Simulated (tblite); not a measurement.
## Run report: C$_{5}$H$_{7}$ClO$_{4}$, relaxed scan

- system: C$_{5}$H$_{7}$ClO$_{4}$
- method: GFN2-xTB relaxed scan under a harmonic restraint, gas phase (tblite 0.8.0)

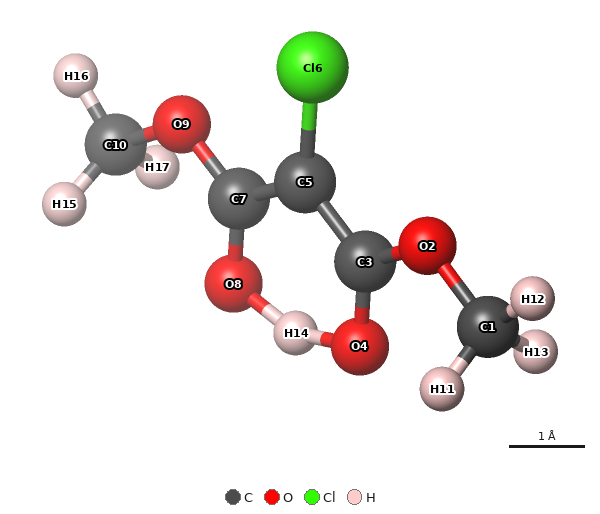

*The input geometry (ball-and-stick view, seen at a tilt; atoms are numbered from 1 in the order of the input).*

Bond lengths as drawn: C–C 1.40 Å, C–Cl 1.73 Å, C–H 1.09 Å, C–O 1.28 to 1.42 Å and H–O 1.23 Å.

### The input
```
{"job": {"xc": "GFN2-xTB", "basis": "xTB", "coordinate": [["d", [13, 7], 1], ["d", [13, 3], -1]], "kind": "drive"}, "charge": 0, "multiplicity": 1}
C      3.279559    -1.239686     0.667019
O      2.367826    -0.159352     0.797418
C      1.129823    -0.356545     0.379187
O      0.775723    -1.475778    -0.119520
C      0.217008     0.700854     0.500746
Cl     0.703486     2.214552     1.177748
C     -1.097585     0.495395     0.060552
O     -1.452735    -0.623498    -0.439115
O     -1.964387     1.486665     0.174757
C     -3.284476     1.230795    -0.282036
H      2.936098    -2.106267     1.235002
H      4.221922    -0.874675     1.066477
H      3.395090    -1.522309    -0.380914
H     -0.414441    -1.287458    -0.386082
H     -3.724272     0.400597     0.273685
H     -3.841280     2.147741    -0.106991
H     -3.276578     0.980070    -1.344397
```

The first line tells a small driver script what to run in tblite; the rest is the geometry in Å.

Command:
```bash
OMP_NUM_THREADS=1 python <driver script> task.json out
```

### Log
```
point  coordinate     E/eV
  0      0.085     -954.94992
  1      0.168     -954.96518
  2      0.250     -954.98667
  3      0.329     -955.01019
  4      0.405     -955.03153
  5      0.481     -955.04926
  6      0.553     -955.05860
  7      0.628     -955.06351
```

### Summary

| quantity | value |
| --- | --- |
| outcome | converged |
| hardware | 1 CPU thread, shared host |
| wall time | 1.2 s |
| peak memory | 0.19 GiB |

Hardware: one thread of Arm Neoverse N1. The machine was shared with other jobs.
